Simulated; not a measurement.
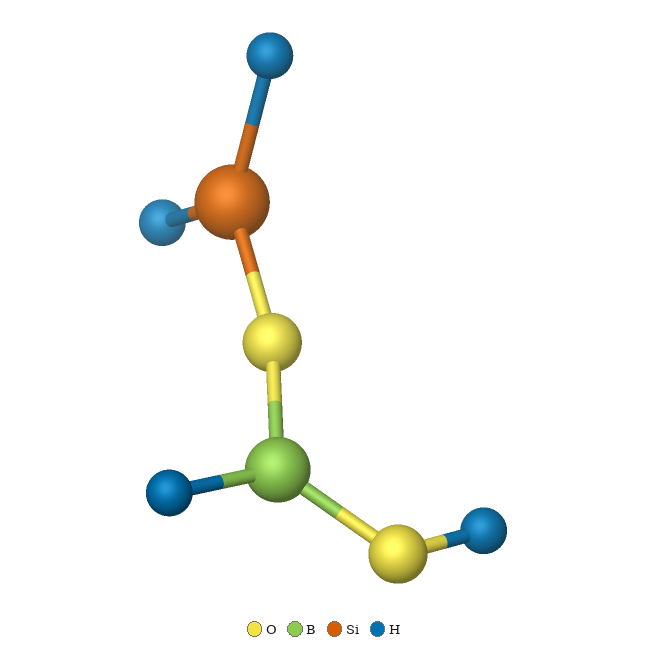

Ball-and-stick drawing of a structure. Every bond is drawn as one stick, whatever its order.

State: charge +1, singlet. Computed geometry: PBE0-D4/def2-TZVP optimisation. No frequency run is at hand to confirm it as a minimum.

Identify the structure.

Formula BH4O2Si(+). As SMILES it reads `OBO[SiH2+]`. It has no ring. Among its groups: Si–H bond, Si–O bond, B–H bond. This geometry has Cs symmetry. Coordination, clear cases only: 1 O bent; 1 B trigonal planar; 1 Si trigonal planar.

Cost: the PBE0-D4/def2-TZVP relaxation behind this (8 atoms in its input) took 24 s of wall time on 2 threads of Arm Neoverse V2. The host was shared, and the program was a development build.
